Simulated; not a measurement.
# Ag2As: the cost of one run

Method: DFT PBE, scalar-relativistic, plane waves, PAW.

**1. The structure to begin with**

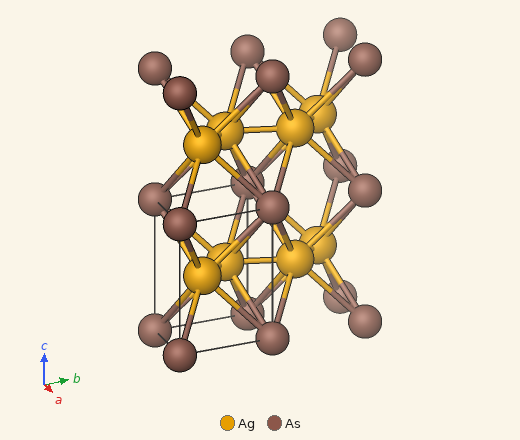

The starting structure, seen slightly off an axis (silver amber, arsenic brown). 1×2×2 cells are drawn. Atoms on the faces are drawn again on the opposite ones.

As a file:

```cif
data_structure
_symmetry_space_group_name_H-M 'P 1'
_symmetry_Int_Tables_number 1
_cell_length_a 3.8254
_cell_length_b 3.8254
_cell_length_c 4.1314
_cell_angle_alpha 90.000
_cell_angle_beta 90.000
_cell_angle_gamma 120.000
_cell_volume 52.36
loop_
_atom_site_label
_atom_site_type_symbol
_atom_site_fract_x
_atom_site_fract_y
_atom_site_fract_z
_atom_site_occupancy
Ag1 Ag 0.33333 0.66667 0.50000 1
Ag2 Ag 0.66667 0.33333 0.50000 1
As1 As 0.00000 0.00000 0.00000 1
```

A structure generator made this guess: species swapped into a database cell of AgB2 (P6/mmm, No. 191), with As on the Ag sites and Ag on the B sites. Lengths come from tabulated atomic sizes and are only a guess.

**2. A first look at the guess**

The input, input.yaml:

```yaml
crystal:
  lattice:
    - [3.8254052, 0.0, 0.0]
    - [-1.9127026, 3.31289808, 0.0]
    - [0.0, 0.0, 4.1314354]
  atoms:
    - { symbol: Ag, position: [0.33333333, 0.66666667, 0.5] }
    - { symbol: Ag, position: [0.66666667, 0.33333333, 0.5] }
    - { symbol: As, position: [0.0, 0.0, 0.0] }
basis:
  ecutwfc: 420
kpoints:
  mp_grid: { grid: [6, 6, 4] }
hamiltonian:
  xc: pbe
scf:
  occupations: { method: gaussian, width: 0.1 }
  lower_state_search: "off"
output:
  forces: true
  stress: true
  eigenvalues: true
```

Launch:

```
> dft run input.yaml --threads 1 --pin off --max-ram 2048MiB --backend cpu --events-out ev --progress --plain --runs-dir out
```

What time and memory should one allow on 1 thread of Arm Neoverse V1, shared host?

About 2 s, with a peak of 0.32 GiB.
